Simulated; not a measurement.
# RbCo3: a trial structure relaxed

Where does RbCo3 go from the start given, ReO3 type (Pm-3m, No. 221)?

Method: DFT r2SCAN, scalar-relativistic, plane waves, PAW.

### Step 1. The structure to begin with

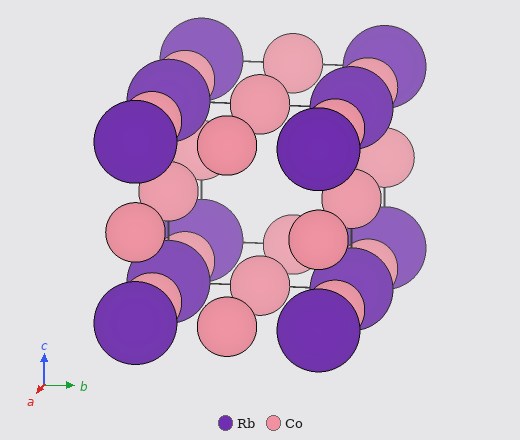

The starting structure, seen slightly off an axis (rubidium purple, cobalt pink). 2×1×1 cells are drawn. Atoms on the faces are drawn again on the opposite ones.

Coordinates:

```
CELL_PARAMETERS angstrom
4.47899 0.00000 0.00000
0.00000 4.47899 0.00000
0.00000 0.00000 4.47899
ATOMIC_POSITIONS crystal
Rb 0.00000 0.00000 0.00000
Co 0.50000 0.00000 0.00000
Co 0.00000 0.50000 0.00000
Co 0.00000 0.00000 0.50000
```

This is candidate A: ReO3 type (Pm-3m, No. 221).

### Step 2. A first look at the start (candidate A)

input.yaml reads:

```yaml
crystal:
  lattice:
    - [4.4789925661, 0.0, 0.0]
    - [0.0, 4.4789925661, 0.0]
    - [0.0, 0.0, 4.4789925661]
  atoms:
    - { symbol: Rb, position: [0.0, 0.0, 0.0] }
    - { symbol: Co, position: [0.5, 0.0, 0.0], spin: 3.0 }
    - { symbol: Co, position: [0.0, 0.5, 0.0], spin: 3.0 }
    - { symbol: Co, position: [0.0, 0.0, 0.5], spin: 3.0 }
basis:
  ecutwfc: 500
kpoints:
  mp_grid: { grid: [4, 4, 4] }
hamiltonian:
  xc: r2scan
scf:
  occupations: { method: gaussian, width: 0.1 }
  lower_state_search: "off"
output:
  forces: true
  stress: true
  eigenvalues: true
  populations: true
magnetization:
  spin_polarized: true
```

Command:

```sh
$ dft run input.yaml --threads 1 --pin off --max-ram 2560MiB --backend cpu --events-out ev --progress --plain --runs-dir out
```

What it wrote (excerpt; [...] marks lines left out):

```text
Warning: RAYON_NUM_THREADS=1 ignored (pool sized by the plan → 1); use --threads N
[...]
Pseudopotentials: kind: paw
Pseudopotential: Rb, paw, valence charge 9, recommended cutoff 500 eV (meta_gga), Rb.paw
Pseudopotential: Co, paw, valence charge 17, recommended cutoff 500 eV (meta_gga), Co.paw
Functional definition: r2SCAN
[...]
Crystal: 4 atoms, lattice volume = 89.855 Å³
Basis set: ecut = 500 eV, 2301 PW (Γ), exchange–correlation on 144×144×144 points (64 copies of the dense FFT grid, shifted against one another)
Bands: 42, of which v1, the nominal top of the filled ones, is band 30 counted from 1 (29 counted from 0)
Symmetry: 48 space group operations
[...]
Fermi energy:    8.449899 eV
[...]
--- Forces (eV/Å), atoms counted from 1 ---
  atom   1  Rb     0.00000000    -0.00000000    -0.00000000
  atom   2  Co     0.00000000    -0.00000000    -0.00000000
  atom   3  Co     0.00000000     0.00000000     0.00000000
  atom   4  Co     0.00000000     0.00000000     0.00000000
[...]
--- Stress (GPa, compression-positive) ---
        6.980920       0.000000       0.000000
        0.000000       6.980920       0.000000
        0.000000       0.000000       6.980920
  P = ⅓ Tr σ = 6.9809 GPa (69.809 kbar)
--- Band table (eV; the first three rows and the last of 20) ---
[...]
--- Löwdin populations: 4 sites ---
  site symbol       q [e]    m [muB]
     0     Rb      8.1282     0.0734
     1     Co     16.8084     1.4515
     2     Co     16.8084     1.4515
     3     Co     16.8084     1.4515
  spilling = 0.024108 (of n_electrons = 60.000000)
```

Run time: 15 s. Hardware: 1 thread of Intel Xeon 6975P-C (Granite Rapids), shared host; peak memory 0.62 GiB.

Per atom:

```
atom  moment in the atom's sphere (μB)  Löwdin electrons
 Rb1                             -0.01              8.13
 Co2                              1.41             16.81
 Co3                              1.41             16.81
 Co4                              1.41             16.81
```

The Löwdin counts miss 1.45 of the 60 electrons, which the atomic orbitals do not span, so they are no charges.

The probe gives pressure 7.0 GPa, largest force 0.00 eV/Å, gap on this mesh none (metal). With stress or forces this large, a rough relaxation on a coarse mesh goes ahead of the careful one.

(Part 1 of 4 ends here.)
